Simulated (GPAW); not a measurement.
# Across a slab of BaO

BaO (space group Fm3̄m, No. 225), a = 5.602 Å. An unrelaxed 11.2 Å thick slab with its faces normal to [001] was run with PBE in GPAW. The curves are averages over planes parallel to the faces: above, the electron density less that of free spherical atoms; below, what this does to the electrostatic potential. Grey lines mark the atomic planes; the vacuum lies on both sides.

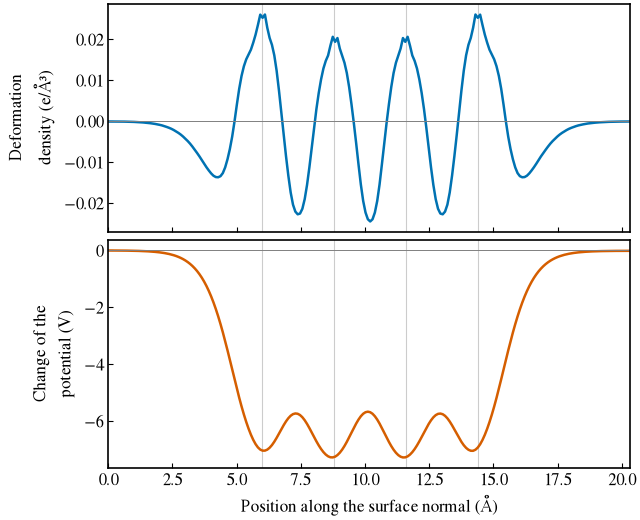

Averaged over the slab the potential changes by −6.59 V. Superposed free atoms alone have a mean inner potential of 20.86 V, so the slab comes to 14.27 V. Free atoms have wide outer clouds; in the solid these are drawn in, which lowers the mean potential.

Unless a measurement is named, the values are calculated.

Measured cost of the runs behind these results (GPAW, PBE, BaO, cutoff 550 eV), all on 4 MPI ranks of Arm Neoverse V1, shared host:

| run | atoms | k-mesh | wall time |
| --- | --- | --- | --- |
| SCF and density | 2 | 6×6×6 | 5.6 s |
| slab of the crystal | – | 3×3×1 | 50 s |
